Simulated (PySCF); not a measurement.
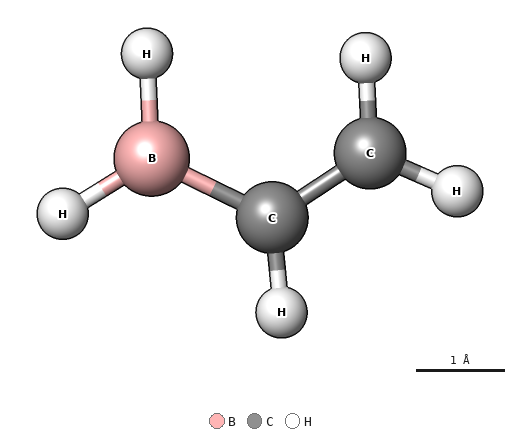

Figure 1. The structure as given in the input (ball-and-stick view, seen on its broad side).

## Polarizability calculation, with input and output: C2H5B

C2H5B, SMILES BC=C, computed with PBE/6-31G*, RKS (PySCF 2.14.0).

The geometry comes from this level: PBE0-D4/def2-TZVP.

## Input file (run.py)
```python
import numpy
from pyscf import gto, dft
from pyscf.prop.polarizability import rks

system = gto.M(
    atom='''
B     -1.170118     1.655967    -1.311281
C      0.608492     0.516840     0.675577
C      0.868329    -1.992338     0.879668
H     -2.317560     0.256814    -2.673585
H     -1.441483     3.889623    -1.537103
H      1.695840     1.699809     1.960213
H     -0.175178    -3.255053    -0.357914
H      2.105722    -2.879565     2.259168
''',
    basis='6-31g*',
    charge=0,
    max_memory=1860,
    unit='bohr',
    verbose=3,
)

mf = dft.RKS(system, xc='pbe')
mf.grids.level = 4
mf.conv_tol = 0.001
mf.kernel()

etot = mf.e_tot
print('E = %.10f Eh' % etot)
pol = rks.Polarizability(mf)
alpha = pol.polarizability()
print('isotropic polarizability %.4f bohr^3' % (numpy.trace(alpha) / 3))
alpha_w = pol.polarizability_with_freq(freq=0.0774)
```

Hardware: 1 thread of Arm Neoverse V1, 24 GiB of memory available, shared host.

Launch command:
```bash
OMP_NUM_THREADS=1 python run.py
```

## Output
```
converged SCF energy = -103.851503541215
E = -103.8515035412 Eh
isotropic polarizability 33.4176 bohr^3
```

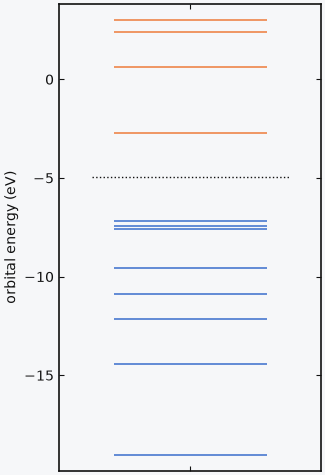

Figure 2. Orbital energies near the frontier; the dotted line parts filled from empty levels, and levels within 0.02 eV of each other stand side by side. Highest filled −7.20 eV, lowest empty −2.71 eV, 4.49 eV apart.

## Summary

| quantity | value |
| --- | --- |
| outcome | converged |
| total energy | −103.851504 hartree |
| basis functions | 52 |
| HOMO | −7.20 eV |
| LUMO | −2.71 eV |
| dipole moment | 1.29 D |
| wall time | 2.1 min |
| peak memory | 0.33 GiB |
